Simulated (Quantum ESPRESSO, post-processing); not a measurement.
# Thickness dependence of 1T-TiTe2, part 4 of 7

Aim: screening, gap and ionisation potential of 1T-TiTe2 against the number of layers.

Quantum ESPRESSO 7.5; plane-wave DFT, PBE, GBRV ultrasoft pseudopotentials.

So far. Step 6 (SCF with pw.x, 1 layer: field −0.1 V/Å): By band count these two levels touch or overlap: there is no gap, and they are no band edges. Step 7 (Electrostatic potential, 1 layer): The slope in the vacuum is 0.100 eV/Å for an applied 0.10 V/Å, as it should be.

### Step 8. Bands along a path, 1 layer: no field

The density is frozen and the levels are solved along a path.

Input file n1.f0.bands.in:

```
&control
  prefix = 'n1.f0.bands'
  outdir = './out'
  pseudo_dir = './pseudo'
  calculation = 'bands'
  tefield = .true.
  dipfield = .true.
/
&system
  ibrav = 0
  nat = 3
  ntyp = 2
  ecutwfc = 40
  ecutrho = 200
  occupations = 'smearing'
  smearing = 'fd'
  degauss = 0.004
  edir = 3
  emaxpos = 0.97
  eopreg = 0.04
  eamp = 0.0
  nbnd = 16
/
&electrons
  conv_thr = 1e-07
  mixing_beta = 0.4
  electron_maxstep = 120
  mixing_mode = 'local-TF'
/
ATOMIC_SPECIES
  Te  127.6000  te_pbe_v1.uspp.F.UPF
  Ti  47.8670  ti_pbe_v1.4.uspp.F.UPF
CELL_PARAMETERS angstrom
  3.68543911000000 0.00000000000000 0.00000000000000
  -1.84271955500000 3.19168389300000 0.00000000000000
  0.00000000000000 0.00000000000000 20.67592165300000
ATOMIC_POSITIONS crystal
  Te  0.666666666700 0.333333333300 0.414867980000
  Ti  0.000000000000 0.000000000000 0.500000000000
  Te  0.333333333300 0.666666666700 0.585132020000
K_POINTS crystal_b
4
  0.0000000000 0.0000000000 0.0000000000 12
  0.5000000000 0.0000000000 0.0000000000 12
  0.3333333333 0.3333333333 0.0000000000 12
  0.0000000000 0.0000000000 0.0000000000 1
```

The run is started by

```bash
$ cp -r out/n1.f0.save out/n1.f0.bands.save
$ cp out/n1.f0.xml out/n1.f0.bands.xml
$ OMP_NUM_THREADS=1 mpirun -n 4 pw.x -nk 4 -in n1.f0.bands.in > n1.f0.bands.out
```

What it wrote:

```text
[banner, memory and clock lines left out]
Program PWSCF v.7.5 starts

          URL

     Presently no symmetry can be used with electric field

     Atomic positions and unit cell read from directory:
     ./out/n1.f0.bands.save/

     G-vector sticks info

     bravais-lattice index     =            0
     lattice parameter (alat)  =       6.9645  a.u.
     unit-cell volume          =    1641.2343 (a.u.)^3
     number of atoms/cell      =            3
     number of atomic types    =            2
     number of electrons       =        24.00
     number of Kohn-Sham states=           16
     kinetic-energy cutoff     =      40.0000  Ry
     charge density cutoff     =     200.0000  Ry
     Exchange-correlation=  SLA  PW   PBX  PBC
                           (   1   4   3   4   0   0   0)

     celldm(1)=   6.964471  celldm(2)=   0.000000  celldm(3)=   0.000000
     celldm(4)=   0.000000  celldm(5)=   0.000000  celldm(6)=   0.000000

     crystal axes: (cart. coord. in units of alat)
               a(1) = (   1.000000   0.000000   0.000000 )
               a(2) = (  -0.500000   0.866025   0.000000 )
               a(3) = (   0.000000   0.000000   5.610165 )

     reciprocal axes: (cart. coord. in units 2 pi/alat)
               b(1) = (  1.000000  0.577350 -0.000000 )
               b(2) = (  0.000000  1.154701  0.000000 )
               b(3) = (  0.000000 -0.000000  0.178248 )

     PseudoPot. # 1 for Te read from file:
     ./pseudo/te_pbe_v1.uspp.F.UPF
     Pseudo is Ultrasoft + core correction, Zval =  6.0
     Generated by new atomic code, or converted to UPF format
     Using radial grid of  891 points,  5 beta functions with:
                l(1) =   0
                l(2) =   0
                l(3) =   1
                l(4) =   1
                l(5) =   2
     Q(r) pseudized with  6 coefficients,  rinner =    1.800   1.800   1.800
                                                       1.800   1.800

     PseudoPot. # 2 for Ti read from file:
     ./pseudo/ti_pbe_v1.4.uspp.F.UPF
     Pseudo is Ultrasoft + core correction, Zval = 12.0
     Generated by new atomic code, or converted to UPF format
     Using radial grid of  851 points,  6 beta functions with:
                l(1) =   0
                l(2) =   0
                l(3) =   1
                l(4) =   1
                l(5) =   2
                l(6) =   2
     Q(r) pseudized with  6 coefficients,  rinner =    1.000   1.000   1.000
                                                       1.000   1.000

     atomic species   valence    mass     pseudopotential
     Te                6.00   127.60000     Te( 1.00)
     Ti               12.00    47.86700     Ti( 1.00)

     No symmetry found

   Cartesian axes

     site n.     atom                  positions (alat units)
         1        Te     tau(   1) = (   0.5000000   0.2886751   2.3274778  )
         2        Ti     tau(   2) = (   0.0000000   0.0000000   2.8050825  )
         3        Te     tau(   3) = (  -0.0000000   0.5773503   3.2826872  )

     number of k points=    37  Fermi-Dirac smearing, width (Ry)=  0.0040
                       cart. coord. in units 2pi/alat
        k(    1) = (   0.0000000   0.0000000   0.0000000), wk =   0.0540541
        k(    2) = (   0.0416667   0.0240563   0.0000000), wk =   0.0540541
        k(    3) = (   0.0833333   0.0481125   0.0000000), wk =   0.0540541
        k(    4) = (   0.1250000   0.0721688   0.0000000), wk =   0.0540541
        k(    5) = (   0.1666667   0.0962250   0.0000000), wk =   0.0540541
        k(    6) = (   0.2083333   0.1202813   0.0000000), wk =   0.0540541
        k(    7) = (   0.2500000   0.1443376   0.0000000), wk =   0.0540541
        k(    8) = (   0.2916667   0.1683938   0.0000000), wk =   0.0540541
        k(    9) = (   0.3333333   0.1924501   0.0000000), wk =   0.0540541
        k(   10) = (   0.3750000   0.2165064   0.0000000), wk =   0.0540541
        k(   11) = (   0.4166667   0.2405626   0.0000000), wk =   0.0540541
        k(   12) = (   0.4583333   0.2646189   0.0000000), wk =   0.0540541
        k(   13) = (   0.5000000   0.2886751   0.0000000), wk =   0.0540541
        k(   14) = (   0.4861111   0.3127314   0.0000000), wk =   0.0540541
        k(   15) = (   0.4722222   0.3367877   0.0000000), wk =   0.0540541
        k(   16) = (   0.4583333   0.3608439   0.0000000), wk =   0.0540541
        k(   17) = (   0.4444444   0.3849002   0.0000000), wk =   0.0540541
        k(   18) = (   0.4305556   0.4089564   0.0000000), wk =   0.0540541
        k(   19) = (   0.4166667   0.4330127   0.0000000), wk =   0.0540541
        k(   20) = (   0.4027778   0.4570690   0.0000000), wk =   0.0540541
        k(   21) = (   0.3888889   0.4811252   0.0000000), wk =   0.0540541
        k(   22) = (   0.3750000   0.5051815   0.0000000), wk =   0.0540541
        k(   23) = (   0.3611111   0.5292377   0.0000000), wk =   0.0540541
        k(   24) = (   0.3472222   0.5532940   0.0000000), wk =   0.0540541
        k(   25) = (   0.3333333   0.5773503   0.0000000), wk =   0.0540541
        k(   26) = (   0.3055556   0.5292377   0.0000000), wk =   0.0540541
        k(   27) = (   0.2777778   0.4811252   0.0000000), wk =   0.0540541
        k(   28) = (   0.2500000   0.4330127   0.0000000), wk =   0.0540541
        k(   29) = (   0.2222222   0.3849002   0.0000000), wk =   0.0540541
        k(   30) = (   0.1944444   0.3367877   0.0000000), wk =   0.0540541
        k(   31) = (   0.1666667   0.2886751   0.0000000), wk =   0.0540541
        k(   32) = (   0.1388889   0.2405626   0.0000000), wk =   0.0540541
        k(   33) = (   0.1111111   0.1924501   0.0000000), wk =   0.0540541
        k(   34) = (   0.0833333   0.1443376   0.0000000), wk =   0.0540541
        k(   35) = (   0.0555556   0.0962250   0.0000000), wk =   0.0540541
        k(   36) = (   0.0277778   0.0481125   0.0000000), wk =   0.0540541
        k(   37) = (   0.0000000   0.0000000   0.0000000), wk =   0.0540541

     Dense  grid:    78559 G-vectors     FFT dimensions: (  32,  32, 180)

     Smooth grid:    55939 G-vectors     FFT dimensions: (  30,  30, 160)

     The potential is recalculated from file :
     ./out/n1.f0.bands.save/charge-density

     negative rho (up, down):  4.060E-03 0.000E+00

     Adding external electric field

     Computed dipole along edir(3) :
        Dipole               -0.0000 Ry au,         -0.0001 Debye
        Dipole field         -0.0000 Ry au,

        Potential amp.        0.0000 Ry
        Total length         37.5090 bohr

     Starting wfcs are   18 randomized atomic wfcs

     Band Structure Calculation
     Davidson diagonalization with overlap

     ethr =  4.17E-10,  avg # of iterations = 36.1

     End of band structure calculation

          k = 0.0000 0.0000 0.0000 (  6913 PWs)   bands (ev):

   -57.9757 -34.2235 -34.2235 -34.2012 -12.7646 -11.9591  -4.9748  -2.1951
    -1.9324  -1.9324  -0.1177  -0.0735  -0.0735   0.7678   0.7678   2.9407

          k = 0.0417 0.0241 0.0000 (  6931 PWs)   bands (ev):

   -57.9756 -34.2244 -34.2237 -34.2010 -12.7440 -11.9448  -4.9515  -2.3122
    -1.9296  -1.8457  -0.2072  -0.1379  -0.1050   0.7409   0.8116   2.7922

          k = 0.0833 0.0481 0.0000 (  6934 PWs)   bands (ev):

   -57.9754 -34.2271 -34.2244 -34.2004 -12.6825 -11.9024  -4.8820  -2.5268
    -1.9224  -1.7261  -0.5504  -0.2922  -0.1223   0.7055   0.9035   2.4566

          k = 0.1250 0.0722 0.0000 (  6938 PWs)   bands (ev):

   -57.9751 -34.2314 -34.2254 -34.1995 -12.5815 -11.8332  -4.7682  -2.7753
    -1.9152  -1.6515  -1.0648  -0.4785  -0.1530   0.7017   0.9862   2.0958

          k = 0.1667 0.0962 0.0000 (  6920 PWs)   bands (ev):

   -57.9747 -34.2370 -34.2267 -34.1983 -12.4437 -11.7397  -4.6138  -3.0476
    -1.9151  -1.7791  -1.5261  -0.6609  -0.2101   0.7224   1.0286   1.8197

          k = 0.2083 0.1203 0.0000 (  6964 PWs)   bands (ev):

   -57.9742 -34.2434 -34.2282 -34.1969 -12.2728 -11.6257  -4.4252  -3.3413
    -2.3704  -1.9307  -1.6158  -0.8173  -0.3008   0.7530   1.0235   1.6938

          k = 0.2500 0.1443 0.0000 (  6978 PWs)   bands (ev):

   -57.9737 -34.2504 -34.2298 -34.1954 -12.0747 -11.4965  -4.2181  -3.6562
    -2.9792  -1.9687  -1.7234  -0.9350  -0.4128   0.7941   0.9823   1.7227

          k = 0.2917 0.1684 0.0000 (  7020 PWs)   bands (ev):

   -57.9731 -34.2573 -34.2314 -34.1938 -11.8573 -11.3595  -4.1061  -3.9410
    -3.4723  -2.0285  -1.8736  -1.0123  -0.5193   0.8526   0.9247   1.8608

          k = 0.3333 0.1925 0.0000 (  7024 PWs)   bands (ev):

   -57.9726 -34.2637 -34.2329 -34.1924 -11.6321 -11.2245  -4.4665  -4.0855
    -3.5547  -2.1004  -2.0396  -1.0574  -0.6045   0.8685   0.9237   2.0555

          k = 0.3750 0.2165 0.0000 (  7024 PWs)   bands (ev):

   -57.9722 -34.2692 -34.2342 -34.1912 -11.4145 -11.1036  -4.8868  -4.3474
    -3.3577  -2.1926  -2.1711  -1.0822  -0.6677   0.8237   0.9952   2.2553

          k = 0.4167 0.2406 0.0000 (  7010 PWs)   bands (ev):

   -57.9719 -34.2735 -34.2352 -34.1903 -11.2240 -11.0115  -5.2377  -4.5583
    -3.1577  -2.3121  -2.2292  -1.0956  -0.7127   0.7937   1.0539   2.4012

          k = 0.4583 0.2646 0.0000 (  7022 PWs)   bands (ev):

   -57.9717 -34.2761 -34.2359 -34.1897 -11.0833 -10.9620  -5.4683  -4.6929
    -3.0155  -2.3868  -2.2668  -1.1025  -0.7410   0.7773   1.0908   2.4585

          k = 0.5000 0.2887 0.0000 (  7024 PWs)   bands (ev):

   -57.9716 -34.2770 -34.2361 -34.1895 -11.0238 -10.9541  -5.5487  -4.7393
    -2.9640  -2.4121  -2.2798  -1.1047  -0.7509   0.7722   1.1030   2.4657

          k = 0.4861 0.3127 0.0000 (  7015 PWs)   bands (ev):

   -57.9716 -34.2769 -34.2363 -34.1895 -11.0202 -10.9518  -5.5405  -4.7342
    -2.9617  -2.4217  -2.2879  -1.2405  -0.6447   0.7734   1.0995   2.4661

          k = 0.4722 0.3368 0.0000 (  7013 PWs)   bands (ev):

   -57.9716 -34.2765 -34.2371 -34.1894 -11.0096 -10.9448  -5.5159  -4.7189
    -2.9554  -2.4517  -2.3108  -1.4935  -0.4763   0.7774   1.0889   2.3567

          k = 0.4583 0.3608 0.0000 (  7011 PWs)   bands (ev):

   -57.9715 -34.2758 -34.2383 -34.1893 -10.9924 -10.9334  -5.4751  -4.6937
    -2.9481  -2.5047  -2.3444  -1.7788  -0.3182   0.7850   1.0714   2.1840

          k = 0.4444 0.3849 0.0000 (  7023 PWs)   bands (ev):

   -57.9715 -34.2749 -34.2400 -34.1892 -10.9693 -10.9181  -5.4183  -4.6592
    -2.9472  -2.5834  -2.3830  -2.0702  -0.1768   0.7966   1.0469   2.0113

          k = 0.4306 0.4090 0.0000 (  7029 PWs)   bands (ev):

   -57.9714 -34.2738 -34.2421 -34.1890 -10.9414 -10.8996  -5.3458  -4.6161
    -2.9731  -2.6875  -2.4224  -2.3374  -0.0491   0.8112   1.0156   1.8600

          k = 0.4167 0.4330 0.0000 (  7029 PWs)   bands (ev):

   -57.9714 -34.2724 -34.2445 -34.1888 -10.9101 -10.8787  -5.2579  -4.5658
    -3.0734  -2.8120  -2.5253  -2.4600   0.0689   0.8252   0.9780   1.7431

          k = 0.4028 0.4571 0.0000 (  7033 PWs)   bands (ev):

   -57.9713 -34.2709 -34.2471 -34.1886 -10.8771 -10.8564  -5.1553  -4.5102
    -3.2760  -2.9494  -2.6002  -2.4944   0.1806   0.8325   0.9346   1.6697

          k = 0.3889 0.4811 0.0000 (  7041 PWs)   bands (ev):

   -57.9712 -34.2691 -34.2499 -34.1885 -10.8446 -10.8341  -5.0387  -4.4525
    -3.5288  -3.0898  -2.6099  -2.5243   0.2881   0.8268   0.8863   1.6455

          k = 0.3750 0.5052 0.0000 (  7025 PWs)   bands (ev):

   -57.9712 -34.2672 -34.2527 -34.1883 -10.8152 -10.8131  -4.9093  -4.3974
    -3.7848  -3.2216  -2.5974  -2.5482   0.3923   0.8060   0.8344   1.6696

          k = 0.3611 0.5292 0.0000 (  7031 PWs)   bands (ev):

   -57.9711 -34.2651 -34.2555 -34.1882 -10.7950 -10.7915  -4.7693  -4.3521
    -4.0219  -3.3311  -2.5812  -2.5648   0.4931   0.7741   0.7806   1.7341

          k = 0.3472 0.5533 0.0000 (  7023 PWs)   bands (ev):

   -57.9711 -34.2630 -34.2582 -34.1881 -10.7813 -10.7767  -4.6266  -4.3257
    -4.2225  -3.4039  -2.5727  -2.5702   0.5886   0.7278   0.7369   1.8285

          k = 0.3333 0.5774 0.0000 (  7017 PWs)   bands (ev):

   -57.9711 -34.2607 -34.2607 -34.1881 -10.7738 -10.7737  -4.5375  -4.3244
    -4.3243  -3.4289  -2.5706  -2.5705   0.6555   0.6995   0.6995   1.9427

          k = 0.3056 0.5292 0.0000 (  7015 PWs)   bands (ev):

   -57.9711 -34.2646 -34.2559 -34.1882 -10.8140 -10.7830  -4.6948  -4.3764
    -4.0437  -3.3437  -2.6216  -2.5308   0.5761   0.6343   0.8399   1.7031

          k = 0.2778 0.4811 0.0000 (  7053 PWs)   bands (ev):

   -57.9713 -34.2668 -34.2511 -34.1887 -10.9262 -10.8318  -4.7508  -4.4195
    -3.6613  -3.1498  -2.7513  -2.4345   0.4955   0.5878   0.9385   1.5136

          k = 0.2500 0.4330 0.0000 (  7061 PWs)   bands (ev):

   -57.9716 -34.2668 -34.2463 -34.1895 -11.1079 -10.9225  -4.6323  -4.3891
    -3.2948  -2.9257  -2.9141  -2.2742   0.4008   0.5592   0.9846   1.4194

          k = 0.2222 0.3849 0.0000 (  7047 PWs)   bands (ev):

   -57.9720 -34.2646 -34.2418 -34.1907 -11.3420 -11.0498  -4.3590  -4.2686
    -3.2947  -2.7909  -2.6632  -2.0543   0.2734   0.5457   1.0205   1.4041

          k = 0.1944 0.3368 0.0000 (  7033 PWs)   bands (ev):

   -57.9726 -34.2604 -34.2377 -34.1922 -11.6040 -11.2021  -4.0671  -4.0130
    -3.4961  -2.4552  -2.3995  -1.7977   0.1362   0.5500   1.0368   1.4668

          k = 0.1667 0.2887 0.0000 (  7035 PWs)   bands (ev):

   -57.9732 -34.2545 -34.2340 -34.1939 -11.8700 -11.3653  -4.0126  -3.8056
    -3.2615  -2.1714  -2.1231  -1.5367   0.0227   0.5868   0.9938   1.6365

          k = 0.1389 0.2406 0.0000 (  6995 PWs)   bands (ev):

   -57.9738 -34.2476 -34.2308 -34.1957 -12.1206 -11.5255  -4.2580  -3.5085
    -2.6934  -1.9666  -1.8589  -1.2891  -0.0498   0.6780   0.9104   1.8941

          k = 0.1111 0.1925 0.0000 (  6969 PWs)   bands (ev):

   -57.9744 -34.2404 -34.2282 -34.1974 -12.3413 -11.6709  -4.4993  -3.1975
    -2.1360  -1.7611  -1.6756  -1.0290  -0.0844   0.8192   0.8193   2.0451

          k = 0.0833 0.1443 0.0000 (  6937 PWs)   bands (ev):

   -57.9749 -34.2337 -34.2261 -34.1990 -12.5219 -11.7926  -4.7011  -2.8899
    -1.9464  -1.6285  -1.2412  -0.7277  -0.0965   0.7457   0.9296   2.1095

          k = 0.0556 0.0962 0.0000 (  6939 PWs)   bands (ev):

   -57.9754 -34.2283 -34.2247 -34.2002 -12.6553 -11.8837  -4.8514  -2.5992
    -1.9248  -1.6940  -0.6535  -0.4222  -0.0997   0.7120   0.9161   2.3841

          k = 0.0278 0.0481 0.0000 (  6937 PWs)   bands (ev):

   -57.9756 -34.2248 -34.2238 -34.2010 -12.7371 -11.9401  -4.9437  -2.3420
    -1.9289  -1.8259  -0.2356  -0.1762  -0.0986   0.7353   0.8232   2.7516

          k = 0.0000 0.0000 0.0000 (  6913 PWs)   bands (ev):

   -57.9757 -34.2235 -34.2235 -34.2012 -12.7646 -11.9591  -4.9748  -2.1951
    -1.9324  -1.9324  -0.1177  -0.0735  -0.0735   0.7678   0.7678   2.9407

     XML data file, pseudopotentials, collected wavefunctions

                                        0.00s GPU  (     354 calls)
```

Elapsed: 15 s, on 4 MPI ranks of Arm Neoverse V1, shared host; peak memory 0.31 GiB.

Read from the output:

```
dipole along the normal              : -2.08e-5 e·Å
valence top, on the run's zero       : -0.07348 eV
conduction bottom, on the run's zero : -0.7509 eV
```

Band numbers count within the set of bands kept for display. Electronic bands along the path, in eV, zero at the Fermi level; # counts the bands kept:

```csv
point,#3,#4,#5,#6,#7,#8,#9,#10
Γ,-1.36,-1.36,0.45,0.50,0.50,1.34,1.34,3.51
M,-2.39,-1.84,-1.71,-0.53,-0.18,1.34,1.67,3.04
K,-3.75,-2.86,-2.00,-2.00,1.23,1.27,1.27,2.51
Γ,-1.36,-1.36,0.45,0.50,0.50,1.34,1.34,3.51
```

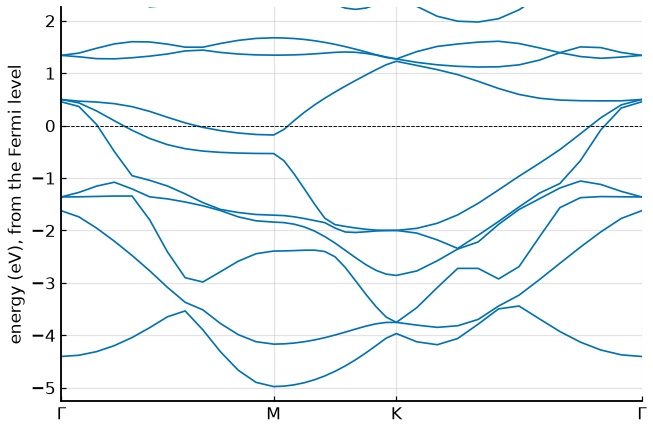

Electronic bands along the path.

By band count these two levels touch or overlap: there is no gap, and they are no band edges.

### Step 9. Polarisability from the dipole between 0 and 0.1 V/A, 1 layer

This step gave:

| Quantity | Value |
| --- | --- |
| change of slope in the vacuum | 0.09999 eV/Å |
| polarisability a cell | 5.811 Å³ |
| sheet polarisability 4πα/A | 6.208 Å |

Table of change of the potential energy, second field less first by z:

```csv
z (Å),"change of the potential energy, second field less first (eV)"
0,-0.361
2,-0.523
4,-0.323
6,-0.126
8,-0.00871
10,-0.00240
12,0.00280
14,0.0673
16,0.257
18,0.456
20,0.647
```

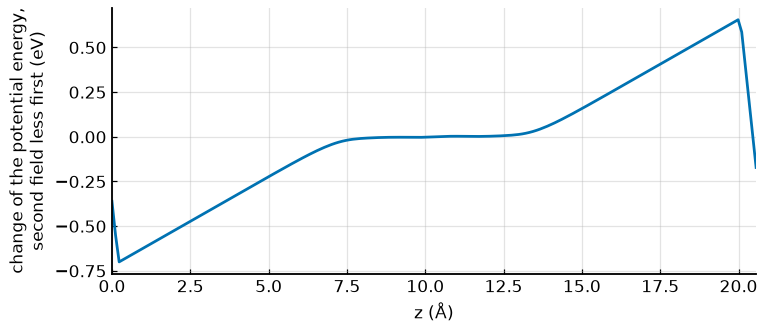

Change of the potential energy, second field less first against z.

(Part 4 of 7 ends here.)

[Logs are printed without paths, hosts, clocks, repeated set-up lines and the standing remarks that a program may print on its own settings, such as how far it seeks lower states.]

[Hosts, paths, dates, database ids (printed as entryN), source tags and the programs' standing remarks are cut or masked in the printed files.]

[Maps of the electrostatic potential energy from the unnamed code leave out the sawtooth potential of an applied field or a dipole correction, so their vacuum need not be flat; planar profiles and work functions include it.]
